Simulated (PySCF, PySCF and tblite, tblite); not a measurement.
# C₈H₆F₆Si: telling isomers apart by computed NMR, part 3 of 4

PySCF and tblite. Atoms count from 0.

## Step 14: GFN2-xTB relaxation, isomer E, conformer 1

The job: settings as JSON, then the geometry in Å.

```
{"job": {"xc": "GFN2-xTB", "basis": "xTB", "kind": "relax"}, "charge": 0, "multiplicity": 1}
F      3.441600     1.710300     0.058600
C      3.138500     0.497500     0.582000
F      4.107100    -0.358600     0.120200
F      3.370900     0.611300     1.920500
C      1.735100     0.033900     0.294100
C      1.441900    -1.323500     0.127500
C      0.142300    -1.739200    -0.135000
C     -0.912100    -0.814500    -0.235800
C     -2.308800    -1.360500    -0.520200
F     -2.887500    -0.799300    -1.619900
F     -2.346200    -2.704800    -0.741700
F     -3.180300    -1.138900     0.509300
C     -0.647600     0.566000    -0.060900
Si    -1.969700     1.912700    -0.183900
C      0.684700     0.975200     0.195000
H      2.237100    -2.064800     0.221900
H     -0.046200    -2.806600    -0.247100
H     -1.414700     3.188400     0.321100
H     -3.140000     1.525700     0.651600
H     -2.376000     2.075200    -1.591400
H      0.921000     2.031300     0.333800
```

Output:

```text
step      E/eV     max force
  0   -1369.39779    1.079
  1   -1369.48762    0.593
  2   -1369.51635    0.550
  3   -1369.53756    0.332
  4   -1369.55337    0.303
  5   -1369.56629    0.255
  6   -1369.57794    0.248
  7   -1369.58549    0.218
  8   -1369.59026    0.150
  9   -1369.59321    0.167
 10   -1369.59540    0.142
 11   -1369.59679    0.098
 12   -1369.59756    0.073
 13   -1369.59812    0.064
 14   -1369.59880    0.079
 15   -1369.59971    0.079
 16   -1369.60063    0.077
 17   -1369.60127    0.054
 18   -1369.60170    0.053
 19   -1369.60217    0.049
 20   -1369.60272    0.056
 21   -1369.60317    0.043
 22   -1369.60340    0.036
 23   -1369.60340    0.036
 24   -1369.60347    0.034
 25   -1369.60368    0.023
 26   -1369.60374    0.025
 27   -1369.60393    0.028
 28   -1369.60404    0.032
 29   -1369.60418    0.037
 30   -1369.60433    0.038
 31   -1369.60454    0.036
 32   -1369.60478    0.034
 33   -1369.60504    0.041
 34   -1369.60529    0.043
 35   -1369.60549    0.037
 36   -1369.60567    0.030
 37   -1369.60585    0.030
 38   -1369.60607    0.035
 39   -1369.60635    0.042
 40   -1369.60666    0.037
 41   -1369.60696    0.042
 42   -1369.60723    0.046
 43   -1369.60749    0.048
 44   -1369.60779    0.045
 45   -1369.60811    0.034
 46   -1369.60839    0.036
 47   -1369.60858    0.026
 48   -1369.60870    0.023
 49   -1369.60876    0.022
 50   -1369.60880    0.017
 51   -1369.60884    0.018
 52   -1369.60888    0.016
 53   -1369.60893    0.022
 54   -1369.60899    0.023
 55   -1369.60904    0.020
 56   -1369.60910    0.015
 57   -1369.60915    0.025
 58   -1369.60921    0.026
 59   -1369.60927    0.022
 60   -1369.60932    0.019
 61   -1369.60938    0.019
 62   -1369.60943    0.027
 63   -1369.60949    0.025
 64   -1369.60954    0.013
 65   -1369.60958    0.015
 66   -1369.60962    0.014
 67   -1369.60966    0.016
 68   -1369.60970    0.014
 69   -1369.60972    0.012
 70   -1369.60975    0.010
 71   -1369.60977    0.012
 72   -1369.60980    0.011
 73   -1369.60982    0.013
 74   -1369.60984    0.012
 75   -1369.60986    0.010
 76   -1369.60987    0.008
 77   -1369.60988    0.008
 78   -1369.60989    0.008
 79   -1369.60990    0.007
 80   -1369.60991    0.008
 81   -1369.60992    0.009
 82   -1369.60994    0.009
 83   -1369.60996    0.008
 84   -1369.60997    0.006
 85   -1369.60998    0.007
 86   -1369.60999    0.006
 87   -1369.60999    0.006
 88   -1369.61000    0.008
 89   -1369.61001    0.008
 90   -1369.61002    0.010
 91   -1369.61004    0.009
 92   -1369.61005    0.005
 93   -1369.61005    0.006
 94   -1369.61006    0.006
 95   -1369.61007    0.006
 96   -1369.61007    0.006
 97   -1369.61008    0.007
 98   -1369.61009    0.007
 99   -1369.61010    0.010
100   -1369.61011    0.010
101   -1369.61012    0.007
102   -1369.61012    0.006
103   -1369.61013    0.005
104   -1369.61013    0.006
105   -1369.61014    0.006
106   -1369.61014    0.002
```

Gain 0.212 eV; displacement 0.11 Å root mean square.

## Step 15: Shieldings, isomer E, conformer 1: PBE0/6-31G*

The job: settings as JSON, then the geometry in Å.

```
{"job": {"xc": "PBE0", "basis": "6-31G*", "kind": "nmr", "pop": false}, "charge": 0, "multiplicity": 1}
F      3.362699     1.692785     0.038045
C      3.094918     0.494658     0.577478
F      4.039291    -0.346051     0.133103
F      3.298874     0.624758     1.902588
C      1.699836     0.019794     0.273686
C      1.446280    -1.337818     0.139107
C      0.151884    -1.753605    -0.110405
C     -0.866638    -0.815670    -0.221098
C     -2.266529    -1.302846    -0.472254
F     -2.900106    -0.592634    -1.422495
F     -2.318653    -2.581288    -0.866977
F     -3.035569    -1.221049     0.629885
C     -0.635539     0.551976    -0.078668
Si    -1.993193     1.880854    -0.226353
C      0.673704     0.946612     0.171306
H      2.246894    -2.055427     0.223642
H     -0.064891    -2.804678    -0.221546
H     -1.411285     3.080905     0.375491
H     -3.173026     1.460810     0.519984
H     -2.255720     2.078537    -1.649145
H      0.897847     1.996319     0.284156
```

Output:

```text
coarse grid: 20552 points
cycle   1  E = -1195.7239436981  dE =  2.758e+00  |g| = 1.254e+00  |ddm| = 4.833e+00
cycle   2  E = -1195.4327973268  dE =  2.911e-01  |g| = 1.866e+00  |ddm| = 1.963e+00
cycle   3  E = -1196.0017122807  dE = -5.689e-01  |g| = 7.457e-02  |ddm| = 1.212e+00
cycle   4  E = -1196.0024200508  dE = -7.078e-04  |g| = 5.398e-02  |ddm| = 1.352e-01
cycle   5  E = -1196.0031232766  dE = -7.032e-04  |g| = 6.403e-03  |ddm| = 5.840e-02
cycle   6  E = -1196.0031296038  dE = -6.327e-06  |g| = 4.048e-03  |ddm| = 1.071e-02
cycle   7  E = -1196.0031340657  dE = -4.462e-06  |g| = 7.221e-04  |ddm| = 4.865e-03
final grid: 203448 points
cycle   8  E = -1195.9567771377  dE = -6.116e-05  |g| = 1.047e-02  |ddm| = 4.696e-02
cycle   9  E = -1195.9567610400  dE =  1.610e-05  |g| = 1.443e-02  |ddm| = 2.161e-02
cycle  10  E = -1195.9567995878  dE = -3.855e-05  |g| = 9.112e-04  |ddm| = 1.201e-02
cycle  11  E = -1195.9567997474  dE = -1.596e-07  |g| = 4.689e-04  |ddm| = 1.355e-03
cycle  12  E = -1195.9567998043  dE = -5.686e-08  |g| = 1.395e-04  |ddm| = 6.100e-04
cycle  13  E = -1195.9567998089  dE = -4.631e-09  |g| = 4.325e-05  |ddm| = 1.782e-04
cycle  14  E = -1195.9567998093  dE = -4.502e-10  |g| = 9.401e-06  |ddm| = 5.088e-05
converged SCF energy = -1195.9567998093

GIAO shielding tensors (ppm)
atom      isotropic    diamagn.    paramagn.     s11        s22        s33       span
  0 F      278.172     475.527    -197.356    211.459    269.675    353.381    141.922
  1 C       70.396     247.127    -176.732     64.265     67.099     79.823     15.558
  2 F      282.015     471.105    -189.090    213.749    275.948    356.349    142.600
  3 F      254.687     471.544    -216.858    175.822    252.148    336.090    160.268
  4 C       67.250     261.311    -194.061    -16.429     49.041    169.138    185.567
  5 C       73.510     261.435    -187.925    -18.073     49.217    189.385    207.457
  6 C       74.872     261.749    -186.877    -18.396     54.024    188.988    207.384
  7 C       61.699     261.424    -199.725    -28.449     47.669    165.875    194.324
  8 C       70.088     247.931    -177.843     64.113     65.487     80.665     16.552
  9 F      271.642     475.721    -204.079    195.762    268.584    350.581    154.819
 10 F      285.506     472.351    -186.845    214.654    283.173    358.690    144.036
 11 F      260.710     474.239    -213.529    188.576    253.518    340.036    151.460
 12 C       68.920     258.802    -189.882     -9.253     13.844    202.170    211.423
 13 Si     448.078     885.871    -437.793    398.165    468.411    477.656     79.491
 14 C       65.636     263.702    -198.066    -31.126     49.400    178.633    209.759
 15 H       24.528      30.026      -5.498     19.747     24.081     29.755     10.008
 16 H       24.490      30.898      -6.408     19.360     23.999     30.111     10.752
 17 H       27.740      31.036      -3.296     23.154     27.463     32.603      9.449
 18 H       27.303      30.671      -3.367     22.482     28.335     31.093      8.612
 19 H       27.468      30.690      -3.222     23.717     26.382     32.306      8.590
 20 H       24.263      33.891      -9.628     18.691     22.559     31.539     12.847
```

Run time: 50 s. Hardware: 1 thread of Arm Neoverse V2, shared host; peak memory 1.3 GiB.

In short: HOMO -8.04 eV, LUMO -1.44 eV; dipole 0.39 D.

## Step 16: Averages, isomer E: properties at PBE0/6-31G*

The job: settings as JSON, then the geometry in Å.

```
{"job": {"study": "conf", "smiles": "FC(F)(F)c1ccc(C(F)(F)F)c([SiH3])c1", "search": {"seed": 8563, "n_embed": 45, "ff_keep": 10, "window": 2.5, "nmax": 2, "temps": [250, 298.15, 350], "t_ref": 298.15, "order": 0.001}, "level": {"nmr": {"xc": "PBE0", "basis": "6-31G*"}}, "kind": "conf"}, "charge": 0, "multiplicity": 1}
F      3.362699     1.692785     0.038045
C      3.094918     0.494658     0.577478
F      4.039291    -0.346051     0.133103
F      3.298874     0.624758     1.902588
C      1.699836     0.019794     0.273686
C      1.446280    -1.337818     0.139107
C      0.151884    -1.753605    -0.110405
C     -0.866638    -0.815670    -0.221098
C     -2.266529    -1.302846    -0.472254
F     -2.900106    -0.592634    -1.422495
F     -2.318653    -2.581288    -0.866977
F     -3.035569    -1.221049     0.629885
C     -0.635539     0.551976    -0.078668
Si    -1.993193     1.880854    -0.226353
C      0.673704     0.946612     0.171306
H      2.246894    -2.055427     0.223642
H     -0.064891    -2.804678    -0.221546
H     -1.411285     3.080905     0.375491
H     -3.173026     1.460810     0.519984
H     -2.255720     2.078537    -1.649145
H      0.897847     1.996319     0.284156
```

Output:

```text
conformer  sym    E(xTB)   E(DFT)   G(298.15 K)  weight  dipole/D
    1     C1      0.000    0.000    0.000   1.0000    0.390

mean shielding (ppm) by class
class atoms           250 K   298.15 K      350 K
  0 F  0,2,3        271.624    271.624    271.624
  1 C  1             70.395     70.395     70.395
  2 C  4              67.25      67.25      67.25
  3 C  5              73.51      73.51      73.51
  4 C  6             74.872     74.872     74.872
  5 C  7             61.699     61.699     61.699
  6 C  8             70.088     70.088     70.088
  7 F  9,10,11      272.619    272.619    272.619
  8 C  12             68.92      68.92      68.92
  9 Si 13           448.078    448.078    448.078
 10 C  14            65.636     65.636     65.636
 11 H  15            24.528     24.528     24.528
 12 H  16             24.49      24.49      24.49
 13 H  17,18,19      27.504     27.504     27.504
 14 H  20            24.263     24.263     24.263
```

The search (ETKDG and KDG, MMFF94s, GFN2-xTB) embedded 45 structures, kept 1 distinct ones after the force field and 1 after xTB; 1 was carried on (window 2.5 kcal/mol at the search's own energies). Energies: PBE0/6-31G* with D3(BJ).

The conformers at 298 K:

| no. | group | mirror pair | ΔE xTB | ΔE DFT | ΔG | weight (%) | μ (D) | A, B, C (GHz) |
| --- | --- | --- | --- | --- | --- | --- | --- | --- |
| 1 | C1 | no | 0.00 | 0.00 | 0.00 | 100.0 | 0.39 | 1.03, 0.29, 0.24 |

Energies in kcal/mol. ΔG holds xTB vibrations and rotation, symmetry numbers and mirror pairs.

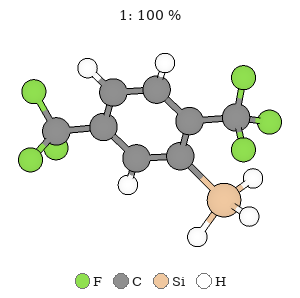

The one conformer.

Shifts against references run at the same level (13C TMS 196.4, 19F CFCl3 192.5, 29Si TMS 415.5, 1H TMS 32.41 ppm of shielding), by class of atoms, at 298 K:

| atoms | environment | average |
| --- | --- | --- |
| C7 | substituted aromatic carbon | 134.7 |
| C14 | aromatic CH | 130.8 |
| C4 | substituted aromatic carbon | 129.1 |
| C12 | substituted aromatic carbon | 127.5 |
| C8 | CF3 carbon | 126.3 |
| C1 | CF3 carbon | 126.0 |
| C5 | aromatic CH | 122.9 |
| C6 | aromatic CH | 121.5 |
| H20 | hydrogen on an aromatic CH | 8.15 |
| H16 | hydrogen on an aromatic CH | 7.92 |
| H15 | hydrogen on an aromatic CH | 7.88 |
| H17, H18, H19 | hydrogen on a silicon bonded to C | 4.91 |
| F0, F2, F3 | fluorine of a CF3 group | -79.1 |
| F9, F10, F11 | fluorine of a CF3 group | -80.1 |
| Si13 | silicon bonded to C, 3 H | -32.6 |

Effective distances for nuclear Overhauser effects, ⟨r⁻⁶⟩^(−1/6) over all pairs of two classes (Å): H15···H16 2.47; H17···H20 2.99.

## Step 17: Shieldings, isomer D, conformer 1: HF/6-31G*

The job: settings as JSON, then the geometry in Å.

```
{"job": {"xc": "HF", "basis": "6-31G*", "kind": "nmr", "pop": false}, "charge": 0, "multiplicity": 1}
F     -1.927273     3.145793     0.346558
C     -0.627862     2.839574     0.279704
F     -0.057239     3.339235     1.391041
F     -0.118392     3.544011    -0.746690
C     -0.365249     1.365836     0.131603
C      0.952564     0.941639     0.017635
C      1.261110    -0.404896    -0.119248
Si     3.055249    -1.007007    -0.270469
C      0.210347    -1.315733    -0.137497
C     -1.104970    -0.890607    -0.027951
C     -2.220665    -1.900144    -0.021884
F     -3.356579    -1.420357    -0.545364
F     -2.520882    -2.304375     1.227301
F     -1.917751    -3.009564    -0.711171
C     -1.410058     0.456477     0.112484
H      1.742835     1.677561     0.035440
H      3.133219    -1.859262    -1.456035
H      3.368710    -1.765787     0.940001
H      3.911061     0.169838    -0.399004
H      0.417272    -2.370215    -0.244788
H     -2.434368     0.784926     0.197861
```

Output:

```text
final grid: 203448 points
cycle   1  E = -1191.6053886310  dE =  3.858e+00  |g| = 1.341e+00  |ddm| = 4.669e+00
cycle   2  E = -1191.8995496467  dE = -2.942e-01  |g| = 7.956e-01  |ddm| = 1.473e+00
cycle   3  E = -1192.0064789090  dE = -1.069e-01  |g| = 1.089e-01  |ddm| = 5.551e-01
cycle   4  E = -1192.0103939905  dE = -3.915e-03  |g| = 3.431e-02  |ddm| = 1.884e-01
cycle   5  E = -1192.0107703841  dE = -3.764e-04  |g| = 1.086e-02  |ddm| = 5.199e-02
cycle   6  E = -1192.0108099265  dE = -3.954e-05  |g| = 3.348e-03  |ddm| = 1.383e-02
cycle   7  E = -1192.0108165424  dE = -6.616e-06  |g| = 9.464e-04  |ddm| = 6.497e-03
cycle   8  E = -1192.0108173352  dE = -7.928e-07  |g| = 4.314e-04  |ddm| = 2.026e-03
cycle   9  E = -1192.0108175689  dE = -2.337e-07  |g| = 2.195e-04  |ddm| = 1.137e-03
cycle  10  E = -1192.0108176324  dE = -6.347e-08  |g| = 8.799e-05  |ddm| = 6.516e-04
cycle  11  E = -1192.0108176436  dE = -1.117e-08  |g| = 2.110e-05  |ddm| = 3.503e-04
cycle  12  E = -1192.0108176439  dE = -3.211e-10  |g| = 7.414e-06  |ddm| = 5.396e-05
converged SCF energy = -1192.0108176439

GIAO shielding tensors (ppm)
atom      isotropic    diamagn.    paramagn.     s11        s22        s33       span
  0 F      324.595     473.322    -148.727    250.190    330.330    393.263    143.073
  1 C       89.659     240.208    -150.549     83.371     91.953     93.654     10.283
  2 F      298.259     473.814    -175.554    224.162    290.114    380.501    156.339
  3 F      299.644     473.924    -174.280    226.769    290.662    381.500    154.731
  4 C       72.919     263.362    -190.443    -19.397     59.749    178.406    197.803
  5 C       62.470     262.475    -200.005    -50.331     47.573    190.167    240.499
  6 C       72.651     258.903    -186.253    -17.613     22.860    212.706    230.319
  7 Si     487.723     880.884    -393.161    451.975    495.089    516.107     64.132
  8 C       64.031     263.031    -199.000    -46.987     45.659    193.420    240.407
  9 C       73.611     263.291    -189.680    -18.442     60.768    178.508    196.950
 10 C       89.566     240.034    -150.468     82.698     92.365     93.635     10.937
 11 F      314.203     473.776    -159.572    244.142    309.421    389.046    144.904
 12 F      293.593     472.831    -179.238    213.198    291.193    376.387    163.189
 13 F      315.430     474.496    -159.066    243.965    311.947    390.379    146.414
 14 C       73.733     263.173    -189.440    -26.816     48.401    199.615    226.431
 15 H       24.310      32.743      -8.433     19.038     22.825     31.066     12.028
 16 H       28.047      30.071      -2.024     24.095     27.013     33.034      8.938
 17 H       28.066      30.004      -1.937     24.578     26.456     33.165      8.587
 18 H       28.124      30.098      -1.974     23.771     27.806     32.795      9.023
 19 H       24.323      32.850      -8.527     18.626     23.020     31.323     12.697
 20 H       24.290      31.369      -7.079     18.273     22.781     31.815     13.541
```

Run time: 32 s. Hardware: 1 thread of Arm Neoverse V2, shared host; peak memory 1.1 GiB.

In short: HOMO -10.22 eV, LUMO 2.31 eV; dipole 2.77 D.

## Step 18: Averages, isomer D: properties at HF/6-31G*

The job: settings as JSON, then the geometry in Å.

```
{"job": {"study": "conf", "smiles": "FC(F)(F)c1cc([SiH3])cc(C(F)(F)F)c1", "search": {"seed": 8563, "n_embed": 45, "ff_keep": 10, "window": 2.5, "nmax": 2, "temps": [250, 298.15, 350], "t_ref": 298.15, "order": 0.001}, "level": {"nmr": {"xc": "HF", "basis": "6-31G*"}, "change": "HF/6-31G*"}, "kind": "conf"}, "charge": 0, "multiplicity": 1}
F     -1.927273     3.145793     0.346558
C     -0.627862     2.839574     0.279704
F     -0.057239     3.339235     1.391041
F     -0.118392     3.544011    -0.746690
C     -0.365249     1.365836     0.131603
C      0.952564     0.941639     0.017635
C      1.261110    -0.404896    -0.119248
Si     3.055249    -1.007007    -0.270469
C      0.210347    -1.315733    -0.137497
C     -1.104970    -0.890607    -0.027951
C     -2.220665    -1.900144    -0.021884
F     -3.356579    -1.420357    -0.545364
F     -2.520882    -2.304375     1.227301
F     -1.917751    -3.009564    -0.711171
C     -1.410058     0.456477     0.112484
H      1.742835     1.677561     0.035440
H      3.133219    -1.859262    -1.456035
H      3.368710    -1.765787     0.940001
H      3.911061     0.169838    -0.399004
H      0.417272    -2.370215    -0.244788
H     -2.434368     0.784926     0.197861
```

Output:

```text
conformer  sym    E(xTB)   E(DFT)   G(298.15 K)  weight  dipole/D
    1     C1      0.000    0.000    0.000   1.0000    2.775

mean shielding (ppm) by class
class atoms           250 K   298.15 K      350 K
  0 F  0,2,3        307.621    307.621    307.621
  1 C  1,10          89.613     89.613     89.613
  2 C  4,9           73.265     73.265     73.265
  3 C  5,8            63.25      63.25      63.25
  4 C  6             72.651     72.651     72.651
  5 Si 7            487.724    487.724    487.724
  6 C  14            73.733     73.733     73.733
  7 H  15,19         24.317     24.317     24.317
  8 H  16,17,18      28.079     28.079     28.079
  9 H  20             24.29      24.29      24.29
```

Against the first level, at 298 K (shifts, ppm; largest changes first):

| atoms | PBE0/6-31G* | HF/6-31G* | change |
| --- | --- | --- | --- |
| F0, F2, F3 and 3 more | -79.1 | -42.8 | +36.3 |
| C1, C10 | 125.9 | 112.3 | -13.6 |
| C14 | 120.5 | 128.2 | +7.7 |
| C5, C8 | 131.6 | 138.7 | +7.1 |
| Si7 | -33.0 | -37.8 | -4.8 |
| C6 | 127.4 | 129.3 | +1.9 |
| C4, C9 | 127.5 | 128.7 | +1.1 |
| H20 | 8.01 | 8.66 | +0.64 |
| H15, H19 | 8.16 | 8.63 | +0.47 |
| H16, H17, H18 | 4.85 | 4.87 | +0.02 |

Weights: from PBE0/6-31G* energies 1: 100 %; from HF/6-31G* energies 1: 100 % (with a dispersion term where the level has one and the same thermal terms, so they don't follow from the SCF energies alone).

(Continued in part 4 of 4.)
